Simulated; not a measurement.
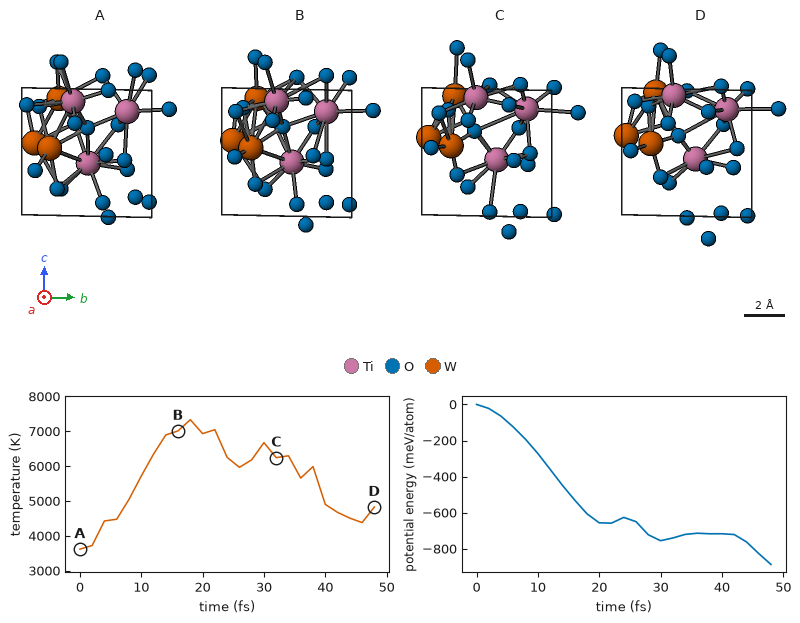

First-principles dynamics of an amorphous cell of composition TiWO5 (21 atoms in the cell), 48 fs long. Frames (A at 0 fs, B at 16 fs, C at 32 fs, D at 48 fs) and the history of the run. Style: ball-and-stick. Shown: the simulation cell, along the a axis. Bonds to atoms that aren't drawn are left out.

Theory: DFT PBE, scalar-relativistic, plane waves, PAW. Set-up: plane-wave cutoff 320 eV; k-point mesh 1 × 1 × 1; Fermi-Dirac smearing 0.328 eV; volume 1.05 times that of the reference cell; set temperature 3800 K; time step 2 fs.

What happens in this trajectory?

In the second half of the run the atoms are, in the root-mean-square, this far from where they began (common drift taken out): O 0.79 Å, Ti 0.46 Å, W 0.34 Å. The run lasts only 48 fs, too short to tell vibration from diffusion. Bond changes: one O–O bond forms at about 18 fs; one O–O bond breaks at about 42 fs. Over the second half the temperature averages 5582 K (spread ±771 K). That is above the set 3800 K, because the structure releases potential energy faster than the thermostat removes it. The potential energy in the second half lies on average 735 meV per atom below the first frame. The mean pressure there is 12.7 GPa.

Limits of the set-up: the k-point mesh may be coarse for a cell with partly filled bands; the cutoff lies below the recommended one; the periodic images lie only 6.4 Å apart, so the values are limited by the cell's size.

Run time: the PBE dynamics run behind this (21 atoms in its input) took 27 s of wall time on 2 threads of Arm Neoverse V1, with a peak memory of 0.38 GiB. Command: `dft run input.yaml --threads 2 --pin off --max-ram 5120MiB --backend cpu --events-out ev --progress --plain --runs-dir out`. The host was shared with other jobs. The program was a development build.
